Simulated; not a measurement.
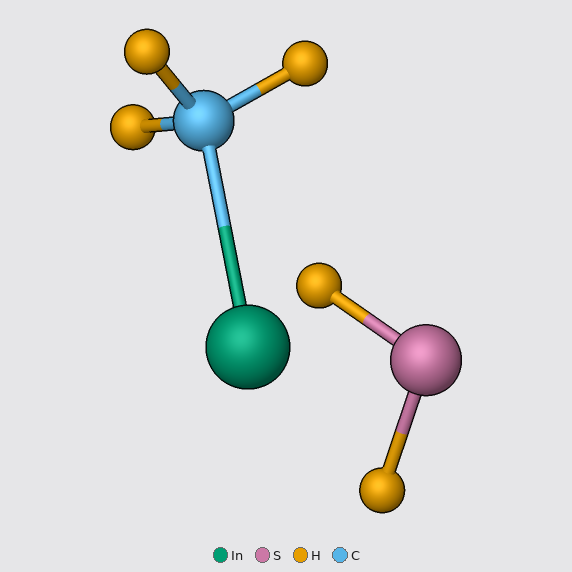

Harmonic vibrations computed with RKS PBE0-D4/def2-TZVP, core potentials on In at a stationary point of the same level.

### Is this a minimum or a saddle point?

A minimum: no imaginary frequency, and the lowest mode lies at 65 cm⁻¹.

### List the wavenumbers.

18 modes: 65, 80, 96, 119, 206, 269, 415, 478, 543, 1140, 1204, 1434, 1439, 2720, 2737, 3007, 3090, 3103 cm⁻¹.

Time and hardware: the PBE0-D4/def2-TZVP vibrational analysis behind this (8 atoms in its input) took 26 s of wall time on 4 threads of AMD EPYC 9R45. The host was shared, so the time is rough. The program was a development build.
